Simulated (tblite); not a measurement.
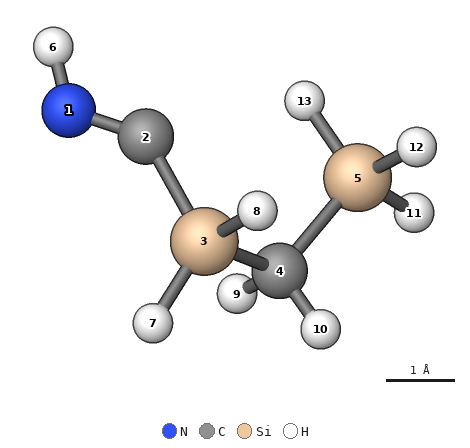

Figure 1. The structure as given in the input (ball-and-stick view, seen at a tilt; atoms are numbered from 1 in the order of the input).

# Frequency calculation, with input and output: C2H8NSi2

C2H8NSi2, multiplicity 2, computed with GFN2-xTB harmonic vibrations, gas phase (tblite 0.8.0).

It belongs to a series of runs on one base structure; here: H added to N.

## Input
```
{"job": {"kind": "ir", "xc": "GFN2-xTB", "basis": "xTB"}, "charge": 0, "multiplicity": 2}
N      2.617477     0.397747     1.333679
C      1.783684     0.269341     0.448688
Si     0.852571    -1.089688    -0.396980
C     -0.964049    -0.710665     0.032572
Si    -1.576788     1.040134    -0.363694
H      2.980597     1.293744     1.643231
H      1.116266    -2.506726    -0.088992
H      1.141898    -0.853011    -1.816619
H     -1.128814    -0.909555     1.092279
H     -1.584823    -1.427972    -0.504986
H     -3.005136     1.143757    -0.042063
H     -1.389522     1.323232    -1.787940
H     -0.847749     2.030147     0.433098
```

The first line tells a small driver script what to run in tblite; the rest is the geometry in Å.

Machine: 1 CPU thread, shared host.

Run as:
```bash
OMP_NUM_THREADS=1 python <driver script> task.json out
```

## The program's output
```
mode    cm-1     km/mol
  1      28.9      0.38
  2      78.0      0.13
  3     120.3      0.12
  4     158.1      0.73
  5     211.2      2.25
  6     256.2      7.44
  7     463.5     84.45
  8     491.6     18.17
  9     512.9     48.64
 10     514.0      6.22
 11     573.3     47.29
 12     641.5      6.29
 13     666.5     77.70
 14     704.4    118.99
 15     745.9    263.06
 16     789.4    307.81
 17     794.9    249.77
 18     803.3    400.81
 19     815.6    220.84
 20     828.8     73.13
 21    1004.9    150.86
 22    1030.7      4.60
 23    1144.7     65.05
 24    1463.5      0.19
 25    1915.7    128.81
 26    2144.2    372.19
 27    2215.8    108.78
 28    2223.5    455.33
 29    2244.7    330.93
 30    2255.4    323.96
 31    2968.1     51.08
 32    2981.1     23.69
 33    3274.1     17.24
```

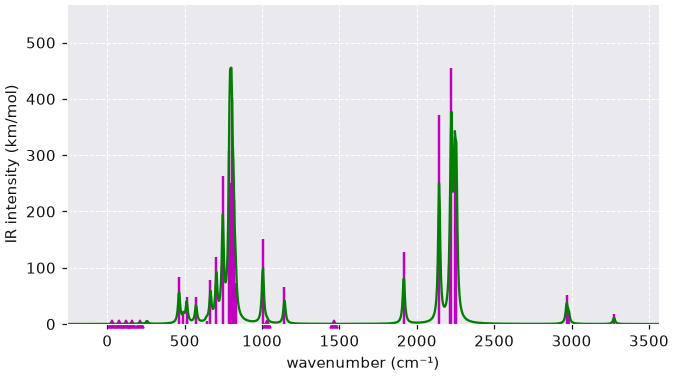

Figure 2. Harmonic infrared spectrum, unscaled: sticks (degenerate modes added up, dark ones marked on the axis) with a Lorentzian envelope of 16 cm⁻¹ full width, scaled to the tallest stick. 33 modes from 29 to 3274 cm⁻¹, none imaginary. The strongest line is at 2224 cm⁻¹ (455 km/mol).

## Summary

| quantity | value |
| --- | --- |
| outcome | converged |
| total energy | −397.9426 eV |
| zero-point energy | 52.9870 kcal/mol |
| wall time | 0.74 s |
| peak memory | 0.18 GiB |

Hardware: one thread of AMD EPYC. The machine was shared with other jobs.
